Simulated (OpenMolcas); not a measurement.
# C2HF (fluoroacetylene) at B98/6-31G

Aim: the vertical singlet–triplet gap of C2HF (fluoroacetylene) at B98/6-31G, from 2 runs. 

The calculation is run with OpenMolcas 26.06.

**1. The system as given**

The species is C2HF (4 atoms), meant as a singlet with charge 0. SMILES: `C#CF`. The shape is that of a PBE0-D4/def2-TZVP optimisation.

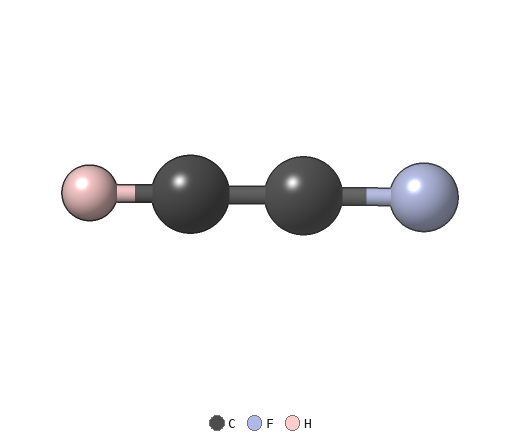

Viewed from a chosen angle; carbon dark grey, fluorine light blue, hydrogen pink.

**2. The energy at B98/6-31G**

File mol.xyz:

```xyz
4

C     -0.361030     0.453110    -0.290220
C      0.303270    -0.380840     0.243810
F      1.010600    -1.269010     0.812300
H     -0.952830     1.196740    -0.765890
```

File job.inp:

```
* C2HF Kohn-Sham DFT
>>> EXPORT MOLCAS_PRINT=2
&GATEWAY
BasLib=$CurrDir
Coord=mol.xyz
Basis=6-31G
Group=NoSym
&SEWARD
GridInput
Grid=Fine
End of Grid
&SCF
KSDFT=HYB_GGA_XC_SB98_2C
PrOrbitals=1 1
```

The basis set 6-31G is read from a file made from the Basis Set Exchange's data (not shown).

On the command line:

```console
$ export MOLCAS_MEM=1860
$ pymolcas job.inp > job.log
```

Standard output, shortened:

```text
--- Start Module: gateway ---
[...]
--- Stop Module: gateway /rc=_RC_ALL_IS_WELL_ ---
--- Start Module: seward ---
[...]
      Basis functions           29
--- Stop Module: seward /rc=_RC_ALL_IS_WELL_ ---
--- Start Module: scf ---
[...]
       Convergence after  12 Iterations
[...]
::    Total KS-DFT energy                            -176.4267083154
[...]
      Total spin, S                                     0.0000000000
[...]
      Total electronic charge=   22.000000
      Total            charge=   -0.000000
[...]
      Dipole Moment (debye):
      Origin of the operator (angstrom)=    0.3987   -0.5007    0.3205
                   X= -5.0071E-01               Y=  6.2940E-01               Z= -4.0241E-01           Total=  8.9933E-01
      Quadrupole Moment (debye*angstrom):
[...]
--- Stop Module: scf /rc=_RC_ALL_IS_WELL_ ---
[...]
```

Run time: 2.7 s. Hardware: 1 thread of Arm Neoverse V1, shared host; peak memory 0.37 GiB.

**3. The triplet, same level**

mol.xyz is that of step 2.

File job.input:

```
* C2HF Kohn-Sham DFT
>>> EXPORT MOLCAS_PRINT=2

&GATEWAY
  BasLib=$CurrDir
  Coord=mol.xyz
  Basis=6-31G
  Group=NoSym

&SEWARD
  GridInput
  Grid=Fine
  End of Grid

&SCF
  UHF
  Spin=3
  KSDFT=HYB_GGA_XC_SB98_2C
  PrOrbitals=1 1
```

The basis set 6-31G is read from a file made from the Basis Set Exchange's data (not shown).

On the command line:

```console
$ export MOLCAS_MEM=1860
$ pymolcas job.input > job.log
```

Standard output, shortened:

```text
--- Start Module: gateway ---
[...]
--- Stop Module: gateway /rc=_RC_ALL_IS_WELL_ ---
--- Start Module: seward ---
[...]
      Basis functions           29
--- Stop Module: seward /rc=_RC_ALL_IS_WELL_ ---
--- Start Module: scf ---
[...]
       Convergence after  20 Iterations
[...]
::    Total KS-DFT energy                            -176.1862944714
[...]
      Total spin, S                                     1.0016601838
[...]
      Total electronic charge=   22.000000
      Total            charge=   -0.000000
[...]
      Dipole Moment (debye):
      Origin of the operator (angstrom)=    0.3987   -0.5007    0.3205
                   X= -3.9364E-01               Y=  4.9452E-01               Z= -3.1644E-01           Total=  7.0685E-01
      Quadrupole Moment (debye*angstrom):
[...]
--- Stop Module: scf /rc=_RC_ALL_IS_WELL_ ---
[...]
```

Wall time 4.5 s (1 thread of Arm Neoverse V1, shared host); peak memory 0.37 GiB.

**4. Results**

At B98/6-31G:

| quantity | value |
| --- | --- |
| singlet: total energy | -176.42671 Eh |
| singlet: dipole moment | 0.90 D |
| singlet: HOMO energy | -7.94 eV |
| singlet: LUMO energy | 1.99 eV |
| singlet: HOMO–LUMO gap | 9.93 eV |
| triplet: total energy | -176.18629 Eh |
| triplet: dipole moment | 0.71 D |
| triplet: HOMO energy (highest over α and β) | -1.52 eV |
| triplet: ⟨S²⟩ | 2.005 |
| vertical energy of the triplet above the singlet | 6.542 eV |

At this shape the triplet lies 6.54 eV (631 kJ/mol) above the singlet. Mulliken charges (singlet) run from -0.25 on F3 to +0.24 on H4; they depend strongly on the basis.
